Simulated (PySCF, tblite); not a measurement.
# C₄H₁₁B₂BrO₂: geometry, infrared bands and NMR shifts

Wanted: the infrared bands and NMR shifts of C₄H₁₁B₂BrO₂ (`CB(OBBr)OC(C)C`), by calculation.

Computed with tblite 0.8.0 and PySCF 2.14.0, with density-fitted response routines of our own, on a single molecule in the gas phase. Atoms count from 0, in the outputs and in this text.

## (1) The starting structure

20 atoms, charge 0, multiplicity 1; geometry from: force field or distance geometry start.

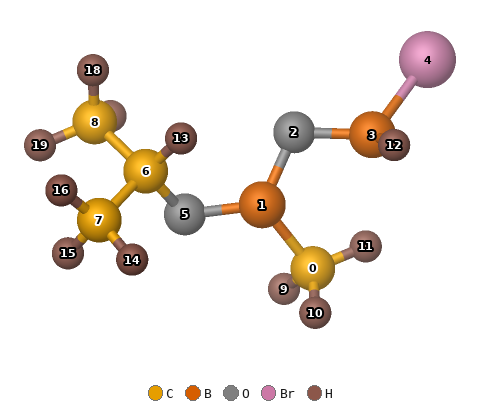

As it starts; carbon amber, boron orange, oxygen grey, bromine pink, hydrogen brown, atoms numbered.

## (2) Optimising the geometry with GFN2-xTB

The job: settings as JSON, then the geometry in Å.

```
{"job": {"kind": "relax", "xc": "GFN2-xTB", "basis": "xTB"}, "charge": 0, "multiplicity": 1}
C      1.596100    -1.705900    -1.069000
B      0.847400    -0.557200    -0.220800
O      1.770900     0.457700     0.354400
B      3.073700    -0.125600     0.674300
Br     4.662000     1.102400     0.591100
O     -0.470600    -0.140700    -0.712400
C     -1.211400     0.484200     0.284000
C     -2.480100    -0.314900     0.461100
C     -1.642700     1.886000    -0.128600
H      1.278400    -1.511300    -2.120200
H      1.224000    -2.700800    -0.802600
H      2.684600    -1.594900    -0.946400
H      3.061900    -0.855400     1.651700
H     -0.655800     0.531000     1.259800
H     -2.259200    -1.371900     0.728600
H     -2.952000    -0.375500    -0.552100
H     -3.195200     0.165800     1.161000
H     -1.029500     2.268600    -0.949300
H     -1.605700     2.523300     0.784900
H     -2.702100     1.845600    -0.452400
```

Started as:

```bash
OMP_NUM_THREADS=1 python probes_run.py task.json out
```

The driver reads the jobs from task.json and runs them one after another.

Standard output:

```text
step      E/eV     max force
  0    -787.90297    4.277
  1    -788.79266    2.825
  2    -789.42428    2.625
  3    -789.58858    1.049
  4    -789.67545    0.680
  5    -789.75179    0.749
  6    -789.81311    0.556
  7    -789.85272    0.472
  8    -789.88032    0.447
  9    -789.91218    0.531
 10    -789.94351    0.487
 11    -789.96877    0.353
 12    -789.98221    0.222
 13    -789.98955    0.250
 14    -789.99933    0.282
 15    -790.01327    0.336
 16    -790.02928    0.277
 17    -790.04380    0.317
 18    -790.05741    0.313
 19    -790.07155    0.311
 20    -790.08616    0.300
 21    -790.10336    0.328
 22    -790.12390    0.395
 23    -790.14521    0.388
 24    -790.16591    0.375
 25    -790.18905    0.352
 26    -790.21502    0.386
 27    -790.24017    0.429
 28    -790.26131    0.315
 29    -790.27757    0.382
 30    -790.29109    0.310
 31    -790.28912    0.878
 32    -790.30955    0.259
 33    -790.31548    0.188
 34    -790.32608    0.221
 35    -790.33164    0.242
 36    -790.34114    0.203
 37    -790.34832    0.204
 38    -790.35509    0.207
 39    -790.36262    0.292
 40    -790.37118    0.260
 41    -790.37799    0.236
 42    -790.38274    0.285
 43    -790.38672    0.277
 44    -790.39179    0.177
 45    -790.39585    0.134
 46    -790.39886    0.149
 47    -790.40249    0.162
 48    -790.40680    0.180
 49    -790.41096    0.175
 50    -790.41452    0.144
 51    -790.41792    0.137
 52    -790.42145    0.147
 53    -790.42496    0.165
 54    -790.42834    0.168
 55    -790.43124    0.095
 56    -790.43316    0.101
 57    -790.43437    0.075
 58    -790.43534    0.067
 59    -790.43639    0.088
 60    -790.43743    0.068
 61    -790.43808    0.057
 62    -790.43841    0.042
 63    -790.43861    0.030
 64    -790.43877    0.025
 65    -790.43890    0.024
 66    -790.43901    0.021
 67    -790.43915    0.027
 68    -790.43931    0.032
 69    -790.43949    0.030
 70    -790.43968    0.033
 71    -790.43988    0.034
 72    -790.44013    0.042
 73    -790.44043    0.045
 74    -790.44078    0.049
 75    -790.44118    0.049
 76    -790.44167    0.048
 77    -790.44227    0.066
 78    -790.44291    0.059
 79    -790.44348    0.048
 80    -790.44393    0.050
 81    -790.44433    0.045
 82    -790.44467    0.050
 83    -790.44497    0.037
 84    -790.44519    0.044
 85    -790.44542    0.041
 86    -790.44563    0.032
 87    -790.44579    0.024
 88    -790.44588    0.022
 89    -790.44597    0.021
 90    -790.44607    0.025
 91    -790.44616    0.024
 92    -790.44624    0.020
 93    -790.44629    0.018
 94    -790.44635    0.016
 95    -790.44640    0.016
 96    -790.44646    0.017
 97    -790.44653    0.019
 98    -790.44663    0.023
 99    -790.44674    0.027
100    -790.44686    0.027
101    -790.44699    0.038
102    -790.44717    0.040
103    -790.44734    0.026
104    -790.44745    0.018
105    -790.44752    0.016
106    -790.44758    0.018
107    -790.44766    0.022
108    -790.44777    0.020
109    -790.44786    0.020
110    -790.44794    0.022
111    -790.44804    0.028
112    -790.44820    0.038
113    -790.44843    0.046
114    -790.44867    0.049
115    -790.44887    0.040
116    -790.44905    0.038
117    -790.44923    0.033
118    -790.44938    0.024
119    -790.44949    0.024
120    -790.44955    0.017
121    -790.44960    0.013
122    -790.44964    0.008
```

Relaxation path: (not every step is listed)

```
step  energy from step 0 (eV)  largest force (eV/Å)
   0                   0.0000                4.2775
   1                  -0.8897                2.8246
   2                  -1.5213                2.6254
   3                  -1.6856                1.0492
   4                  -1.7725                0.6801
   5                  -1.8488                0.7490
   6                  -1.9101                0.5556
   7                  -1.9497                0.4722
   8                  -1.9774                0.4467
  18                  -2.1544                0.3131
  28                  -2.3583                0.3152
  38                  -2.4521                0.2067
  48                  -2.5038                0.1802
  58                  -2.5324                0.0669
  68                  -2.5363                0.0323
  78                  -2.5399                0.0592
  88                  -2.5429                0.0219
  98                  -2.5437                0.0230
 108                  -2.5448                0.0200
 117                  -2.5463                0.0328
 118                  -2.5464                0.0241
 119                  -2.5465                0.0239
 120                  -2.5466                0.0167
 121                  -2.5466                0.0134
 122                  -2.5467                0.0085
```

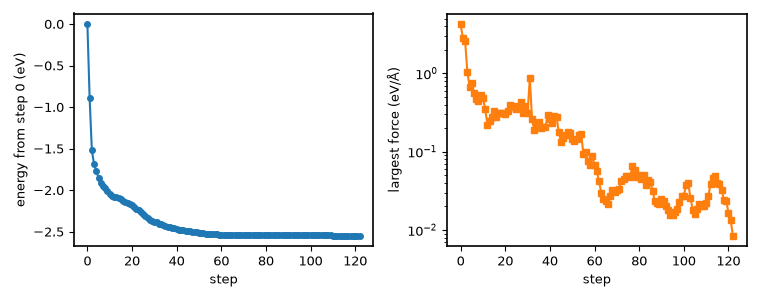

Energy and largest force along the relaxation.

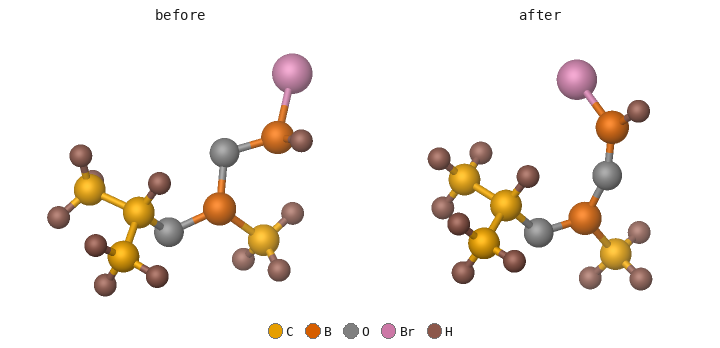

The geometry before (left) and after (right).

Close pairs (by a distance rule), those that changed most:

```
  bond  before (Å)  after (Å)  change (Å)
 O2–B3       1.463      1.291      -0.171
 B1–O5       1.467      1.337      -0.130
 B1–O2       1.488      1.361      -0.127
B3–Br4       2.009      1.906      -0.103
B3–H12       1.220      1.177      -0.043
 O5–C6       1.390      1.424      +0.034
C7–H15       1.119      1.087      -0.033
 C0–H9       1.115      1.085      -0.030
```

The next job starts from the end point, and lists it.

## (3) Vibrational analysis with GFN2-xTB

The job: settings as JSON, then the geometry in Å.

```
{"job": {"kind": "ir", "xc": "GFN2-xTB", "basis": "xTB"}, "charge": 0, "multiplicity": 1}
C      1.428858    -1.811819    -1.694586
B      0.905300    -0.866426    -0.524684
O      1.734237    -0.549935     0.507140
B      2.411700     0.223598     1.288465
Br     2.818245     2.006110     0.749688
O     -0.366154    -0.454749    -0.546189
C     -0.996071     0.391699     0.410256
C     -2.359558    -0.208656     0.740317
C     -1.121369     1.797029    -0.173174
H      0.836097    -1.687604    -2.594742
H      1.352325    -2.855285    -1.396645
H      2.470817    -1.623971    -1.938943
H      2.799933    -0.131642     2.340841
H     -0.386997     0.431672     1.327068
H     -2.240222    -1.208103     1.151629
H     -2.957569    -0.275826    -0.164458
H     -2.876070     0.413801     1.465392
H     -0.140354     2.203133    -0.409542
H     -1.606256     2.453268     0.544169
H     -1.712041     1.764386    -1.085038
```

Standard output:

```text
mode    cm-1     km/mol
  1       2.9      0.20
  2      26.0      1.48
  3      45.2      1.77
  4      48.3      1.32
  5     101.5      1.06
  6     118.1      3.54
  7     170.0      2.42
  8     176.3      0.01
  9     219.2      0.82
 10     264.9      2.18
 11     308.1      9.61
 12     360.7      7.03
 13     392.7      6.30
 14     440.9     12.07
 15     486.9     24.97
 16     523.5      5.49
 17     612.2     21.03
 18     711.3     19.23
 19     714.1    104.56
 20     826.4      2.13
 21     878.2     83.60
 22     902.9      2.07
 23     942.8      2.67
 24     969.7      7.21
 25     971.7      0.85
 26    1060.0    202.46
 27    1131.7     34.96
 28    1146.4     40.09
 29    1149.5     59.20
 30    1178.3     41.60
 31    1286.1    539.11
 32    1316.7     12.52
 33    1333.7      1.66
 34    1382.4     41.74
 35    1395.2      9.88
 36    1408.2      5.70
 37    1470.7    690.84
 38    1472.0     46.09
 39    1481.4      6.22
 40    1483.2      6.67
 41    1484.5      0.69
 42    1486.7      4.95
 43    1496.4     10.16
 44    2576.9    128.17
 45    2849.9     77.08
 46    3027.4     17.96
 47    3039.2     23.14
 48    3041.0      9.59
 49    3045.9     21.66
 50    3046.7      6.40
 51    3048.3     10.93
 52    3051.2     35.45
 53    3052.7     35.94
 54    3067.4     15.93
```

Which atoms move in the most intense modes:

| cm⁻¹ | km/mol | atoms |
| --- | --- | --- |
| 714 | 104.6 | H12 66 %, B3 32 % |
| 878 | 83.6 | H10 38 %, B1 20 %, C0 18 %, H9 12 % |
| 1060 | 202.5 | H12 66 %, B1 21 % |
| 1150 | 59.2 | C6 26 %, B1 13 %, H13 10 % |
| 1286 | 539.1 | B1 57 %, O5 33 % |
| 1471 | 690.8 | O2 50 %, B3 36 % |
| 2577 | 128.2 | H12 92 % |
| 2850 | 77.1 | H13 93 % |

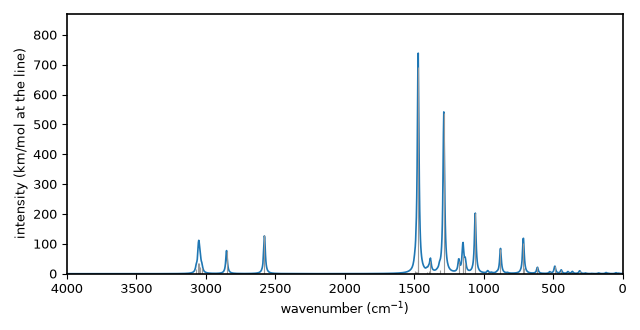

The infrared spectrum from these modes, unscaled. Lines are broadened to a width of 14 cm⁻¹ (Lorentzian).

## (4) Nuclear shieldings: PBE0/pcSseg-1

Settings changed since step 3:

```diff
@@ -1,2 +1,2 @@
-{"job": {"kind": "ir", "xc": "GFN2-xTB", "basis": "xTB"}, "charge": 0, "multiplicity": 1}
+{"job": {"kind": "nmr", "xc": "PBE0", "basis": "pcSseg-1"}, "charge": 0, "multiplicity": 1}
 C      1.428858    -1.811819    -1.694586
```

Method: GIAO PBE0/pcSseg-1 NMR shielding, non-relativistic, gas phase.

Standard output:

```text
coarse grid: 75968 points
cycle   1  E = -2932.3542435317  dE = -1.098e-01  |g| = 1.101e+00  |ddm| = 3.824e+00
cycle   2  E = -2932.1944141820  dE =  1.598e-01  |g| = 1.324e+00  |ddm| = 1.409e+00
cycle   3  E = -2932.4960015581  dE = -3.016e-01  |g| = 2.560e-01  |ddm| = 1.044e+00
cycle   4  E = -2932.5068274406  dE = -1.083e-02  |g| = 6.283e-02  |ddm| = 1.918e-01
cycle   5  E = -2932.5076806139  dE = -8.532e-04  |g| = 1.280e-02  |ddm| = 5.012e-02
cycle   6  E = -2932.5077131172  dE = -3.250e-05  |g| = 2.983e-03  |ddm| = 9.648e-03
cycle   7  E = -2932.5077141434  dE = -1.026e-06  |g| = 1.605e-03  |ddm| = 3.001e-03
final grid: 161832 points
cycle   8  E = -2932.5077197188  dE =  8.384e-07  |g| = 2.757e-03  |ddm| = 3.175e-03
cycle   9  E = -2932.5077169773  dE =  2.741e-06  |g| = 4.818e-03  |ddm| = 4.658e-03
cycle  10  E = -2932.5077210890  dE = -4.112e-06  |g| = 1.282e-04  |ddm| = 2.898e-03
cycle  11  E = -2932.5077210932  dE = -4.222e-09  |g| = 1.578e-05  |ddm| = 1.245e-04
cycle  12  E = -2932.5077210932  dE = -2.683e-11  |g| = 2.834e-06  |ddm| = 1.099e-05
converged SCF energy = -2932.5077210932

GIAO shielding tensors (ppm)
atom      isotropic    diamagn.    paramagn.     s11        s22        s33       span
  0 C      185.510     253.916     -68.407    177.411    181.488    197.630     20.220
  1 B       73.452     197.386    -123.935     45.258     85.079     90.018     44.759
  2 O       73.620     396.908    -323.289    -15.477     66.911    169.426    184.903
  3 B       66.030     194.026    -127.996     38.191     60.337     99.561     61.371
  4 Br    2259.812    3126.750    -866.938   1684.720   2377.386   2717.331   1032.612
  5 O      156.419     399.600    -243.181     46.031    155.411    267.816    221.785
  6 C      116.866     243.872    -127.006     83.439    111.125    156.032     72.593
  7 C      160.678     247.488     -86.811    142.598    152.758    186.678     44.080
  8 C      159.917     249.384     -89.467    141.974    152.795    184.984     43.010
  9 H       31.329      31.806      -0.476     26.697     29.884     37.406     10.708
 10 H       31.182      29.720       1.462     27.561     28.139     37.845     10.285
 11 H       31.435      29.742       1.693     26.850     30.123     37.332     10.482
 12 H       25.924      28.820      -2.895     22.262     24.085     31.426      9.164
 13 H       27.284      34.458      -7.173     24.066     27.625     30.162      6.097
 14 H       30.294      30.470      -0.175     26.023     28.407     36.453     10.430
 15 H       30.217      30.204       0.013     27.091     28.368     35.192      8.102
 16 H       30.670      29.503       1.167     26.473     28.265     37.274     10.800
 17 H       29.855      32.243      -2.389     24.232     29.567     35.765     11.533
 18 H       30.732      30.562       0.170     26.708     28.366     37.122     10.413
 19 H       30.343      31.147      -0.804     27.309     28.512     35.207      7.899
```

It took 1.7 min on 1 thread of Arm Neoverse N1, shared host; peak memory 0.96 GiB.

Shifts follow as δ = σ(reference) − σ, with reference shieldings (ppm) from runs at the same level and on the same kind of geometry: 1H TMS 31.72, 13C TMS 186.9, 17O H2O 336.1, 11B BF3·OEt2 100.1, 79Br HBr 2622. The references are single molecules in the gas phase, so shifts against H2O, NH3, PH3, H3PO4 or CFCl3 are not on the usual liquid scales and can be off by tens of ppm. Atoms listed in one row are averaged.

```
                       atoms                              environment  σ (ppm)  δ (ppm)  δ scaled to CDCl3
                          C6                       sp3 CH bonded to O    116.9     70.1               66.5
                      C7, C8                            methyl carbon    160.3     26.6               24.1
                          C0                methyl carbon bonded to B    185.5      1.4               -0.5
                         H12      hydrogen on a boron bonded to Br, O    25.92     5.79                  –
                         H13        hydrogen on an sp3 CH bonded to O    27.28     4.43               4.28
H14, H15, H16, H17, H18, H19              hydrogen on a methyl carbon    30.35     1.37               1.39
                H9, H10, H11  hydrogen on a methyl carbon bonded to B    31.32     0.40               0.48
                          B3                 boron bonded to Br, O, H     66.0     34.0                  –
                          B1                   boron bonded to C, 2 O     73.5     26.6                  –
                          O2                     oxygen bonded to 2 B     73.6    262.5                  –
                          O5                    oxygen bonded to C, B    156.4    179.7                  –
                         Br4                      bromine bonded to B     2260      362                  –
```

The scaled column applies a straight-line fit of computed shieldings to shifts measured in CDCl3, with any fitted terms for Cl, Br or S neighbours (root-mean-square error 0.16 ppm for H, 1.9 ppm for C).

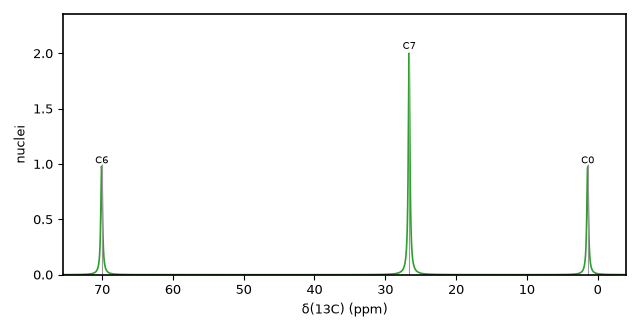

13C lines at the computed shifts, without couplings. Lines are broadened to a width of 0.27 ppm (Lorentzian).

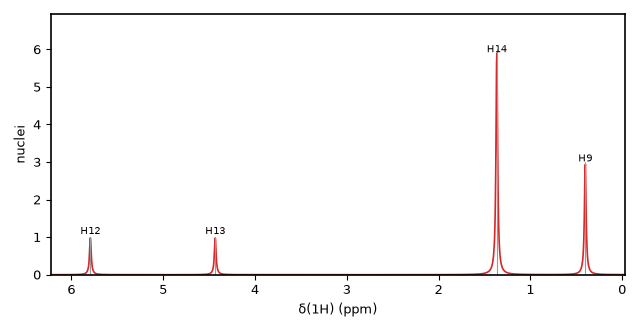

1H lines at the computed shifts, without couplings. Lines are broadened to a width of 0.02 ppm (Lorentzian).

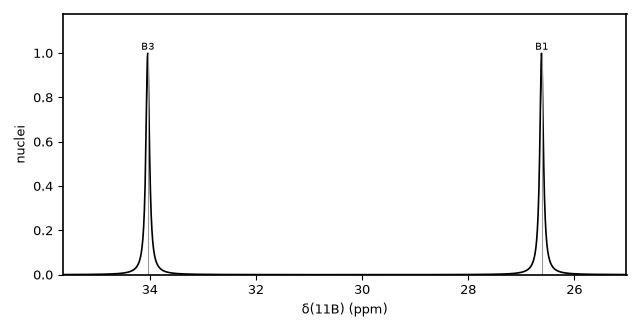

11B lines at the computed shifts, without couplings. Lines are broadened to a width of 0.08 ppm (Lorentzian).

The run also stored atomic charges by several schemes (e):

```csv
atoms,Mulliken,IAO,Hirshfeld,ESP fit
C0,-0.53,-0.60,-0.20,-0.73
B1,0.62,0.52,0.28,0.67
O2,-0.41,-0.37,-0.18,-0.26
B3,0.38,0.16,0.18,0.18
Br4,-0.27,-0.07,-0.07,-0.15
O5,-0.47,-0.38,-0.16,-0.49
C6,-0.10,0.11,0.06,0.56
"C7, C8",-0.22,-0.43,-0.12,-0.61
```

Mulliken charges:

C0 -0.53; B1 0.62; O2 -0.41; B3 0.38; Br4 -0.27; O5 -0.47; C6 -0.10; C7 -0.21; C8 -0.23; H9 0.13; H10 0.14; H11 0.13; H12 0.00; H13 0.12; H14 0.12; H15 0.12; H16 0.11; H17 0.13; H18 0.11; H19 0.12

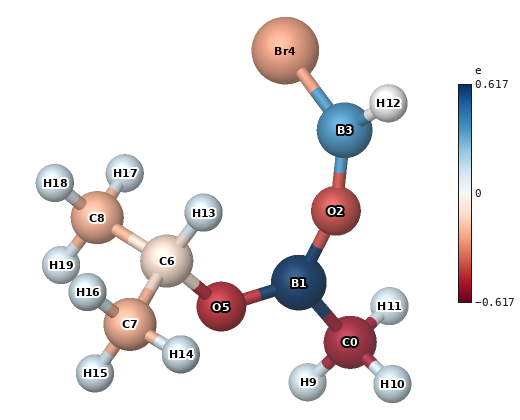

Mulliken charges, as colours on the atoms.

Mayer bond orders: C0–B1 1.03, B1–O2 0.96, O2–B3 1.26, B3–Br4 1.06, B1–O5 1.25, O5–C6 0.82, C6–C7 1.04, C6–C8 1.05.

## (5) What came out

```
                                                               quantity                       value
                              strongest single infrared mode (GFN2-xTB)       1471 cm⁻¹, 691 km/mol
                                           zero-point energy (GFN2-xTB)               97.5 kcal/mol
13C shifts against TMS (PBE0/pcSseg-1, means over atoms taken as alike)         70.1, 26.6, 1.4 ppm
 1H shifts against TMS (PBE0/pcSseg-1, means over atoms taken as alike)  5.79, 4.43, 1.37, 0.40 ppm
                            11B shifts against BF3·OEt2 (PBE0/pcSseg-1)              34.0, 26.6 ppm
                                 17O shifts against H2O (PBE0/pcSseg-1)            262.5, 179.7 ppm
                                79Br shifts against HBr (PBE0/pcSseg-1)                     362 ppm
```

What this shows: Over 122 steps the energy fell by 2.547 eV; of the close pairs, O2–B3 changed most, 1.463 to 1.291 Å. No mode is imaginary among the 54: a minimum at this level. GFN2-xTB is a fitted tight-binding method: band positions and strengths are rough. Its intensities can rank the bands wrongly. At PBE0/pcSseg-1: The largest span, 1033 ppm, is at Br4, where the paramagnetic term is -867 ppm. Spin-orbit coupling is left out, which matters for shieldings and couplings at and beside the heavy atoms.
